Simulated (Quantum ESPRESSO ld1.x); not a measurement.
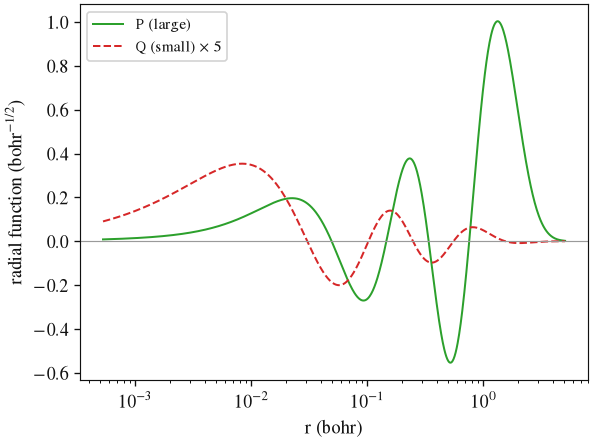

The Am⁵⁺ ion in the configuration [Rn] 5f4 (5f5/2: 4). All numbers are computed, not measured: Dirac Kohn-Sham, PBEsol, spin-unpolarised, spherical densities, point nucleus (Quantum ESPRESSO ld1.x 7.5).

The plot shows the large and small radial components of the 6p1/2 spinor.

Question: Read the plot.

Answer: The spinor has κ = 1: the large component has l = 1 and 4 radial nodes (r = 0.0495, 0.147, 0.340 and 0.761 bohr), the small one has l = 0. The small component carries 0.031 % of the norm; ⟨r⟩ = 1.45 bohr and the eigenvalue is −86.1 eV.

The calculation behind this took 0.95 s of wall time on one thread (processor not recorded).
